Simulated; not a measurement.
The system is linear Cs chain.

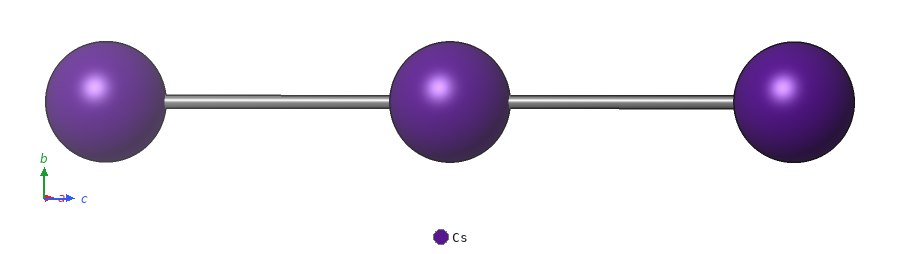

The structure (caesium purple). 1×1×2 cells are drawn. Some periodic images of atoms are drawn too.

The cell holds 1 atom: 1 Cs. Its edges and angles: a = 7.500 Å, b = 7.500 Å, c = 4.883 Å, α = 90.0°, β = 90.0°, γ = 90.0°. Vacuum lies along a and b. The structure's axis is c.

```
Cs
1.0
     7.50000    0.00000    0.00000
     0.00000    7.50000    0.00000
     0.00000    0.00000    4.88348
Cs
1
Cartesian
  3.7500 3.7500 0.0000
```

Level of theory: DFT PBEsol, plane waves, PAW; channels and complex bands of a perfect chain. Settings: cutoff 420 eV, 1×1×17 k-mesh, smearing width 0.05 eV. Spin-orbit coupling is left out.

Q: What does the calculation give for the electronic bands?

The cell holds 9 valence electrons, an odd number, so without spin polarisation at least one band is left partly filled and the system must be a metal. Of the bands kept, 1 crosses the Fermi level on this path.

Electronic bands along the path, in eV, zero at the Fermi level:

```tsv
point	band 5	band 6	band 7	band 8
Γ	-0.53	1.47	1.62	2.54
Z	1.17	1.38	1.87	1.87
```

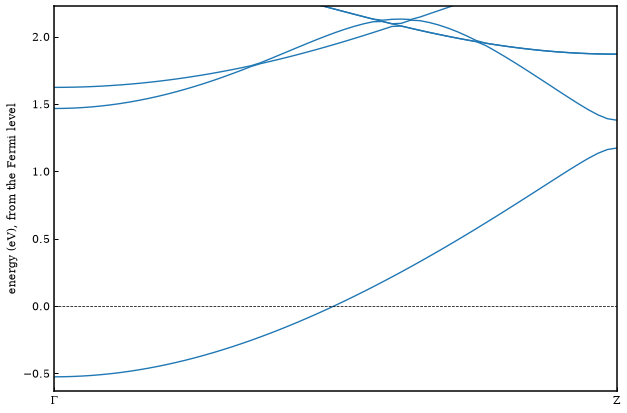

Electronic bands along the path.

The run (SCF, transmission, bands and DOS, PBEsol, Cs, 1 atom, k-mesh 1×1×17, cutoff 420 eV) took 12 s on 4 threads of Arm Neoverse V2, shared host.

[Logs are printed without paths, hosts, clocks, repeated set-up lines and the standing remarks that a program may print on its own settings, such as how far it seeks lower states.]

[Hosts, paths, dates, database ids (printed as entryN), source tags and the programs' standing remarks are cut or masked in the printed files.]
